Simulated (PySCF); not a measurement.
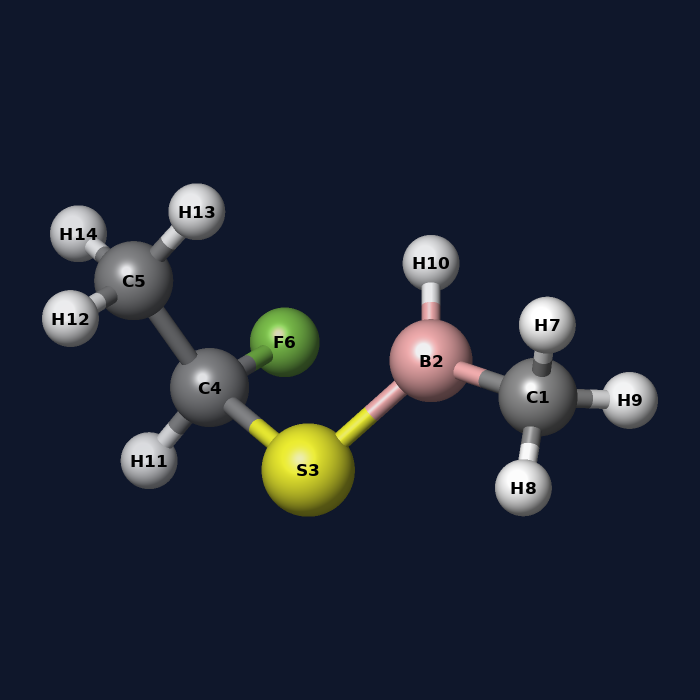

The geometry was computed by an optimisation with GFN2-xTB. No frequency run is at hand to confirm it as a minimum. Method: delta-SCF UKS SCAN, pcX-2 on the ionised atom, pcseg-1 elsewhere, spin-free X2C (PySCF 2.14.0).

Give the core-electron binding energies (to vacuum; p and d levels without spin–orbit splitting) of C1 1s, B2 1s, S3 1s, S3 2p, C4 1s, C5 1s, F6 1s.

```csv
atom,level,binding energy (eV)
C1,1s,290.1
B2,1s,195.6
S3,1s,2476.9
S3,2p,169.5
C4,1s,293.6
C5,1s,291.1
F6,1s,692.5
```

The geometry is semi-empirical. Around B such bond lengths and angles can be off by a tenth of an ångström or more and by several degrees, and values that hang on the shape move with them.

The PySCF run behind this (14 atoms in its input) took 1.9 min on one thread of Arm Neoverse N1, with a peak memory of 0.63 GiB. The host was shared with other jobs.
